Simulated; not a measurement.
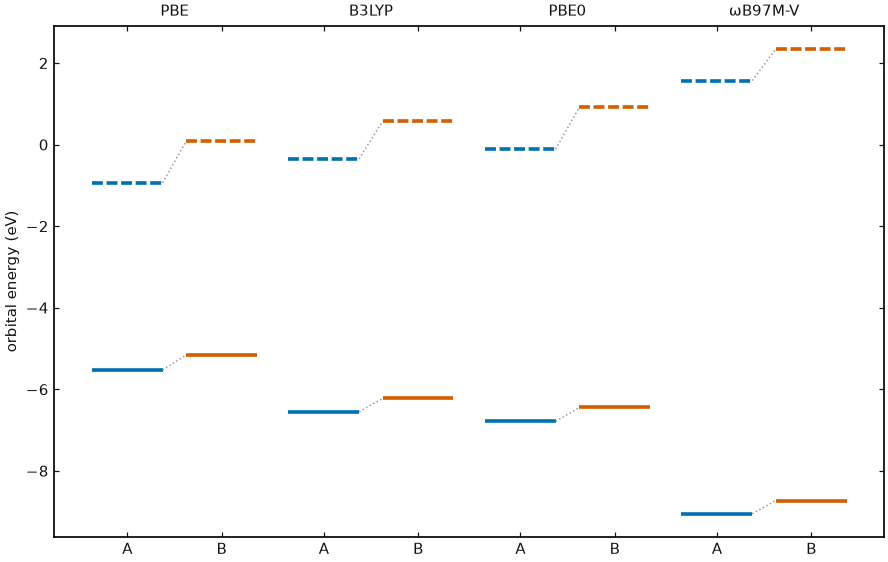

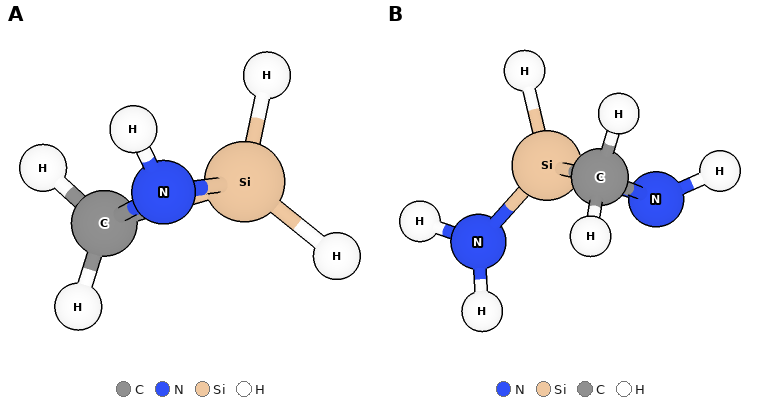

One change: A, CH₅NSi (SMILES C1N[SiH2]1), becomes B, CH₆N₂Si (SMILES N[Si@H]1CN1). H on Si is replaced by NH₂. HOMO (solid) and LUMO (dashed) computed in def2-TZVPP at PBE0-D4/def2-TZVP geometries, both minima by their frequencies, gas phase. Empty levels above zero depend strongly on the basis.

What does the change do to HOMO and LUMO?

Answer. PBE: the HOMO rises by 0.37 eV, the LUMO rises by 1.02 eV, and the separation goes from 4.59 to 5.24 eV. B3LYP: the HOMO rises by 0.33 eV, the LUMO rises by 0.93 eV, and the separation goes from 6.20 to 6.80 eV. PBE0: the HOMO rises by 0.34 eV, the LUMO rises by 1.02 eV, and the separation goes from 6.68 to 7.36 eV. ωB97M-V: the HOMO rises by 0.32 eV, the LUMO rises by 0.77 eV, and the separation goes from 10.62 to 11.07 eV.

Do the functionals agree on the effect?

Answer. They agree on the direction for both levels; the HOMO shift lies between 0.32 and 0.37 eV and the LUMO shift between 0.77 and 1.02 eV, while the separations themselves differ by up to 6.0 eV between functionals.
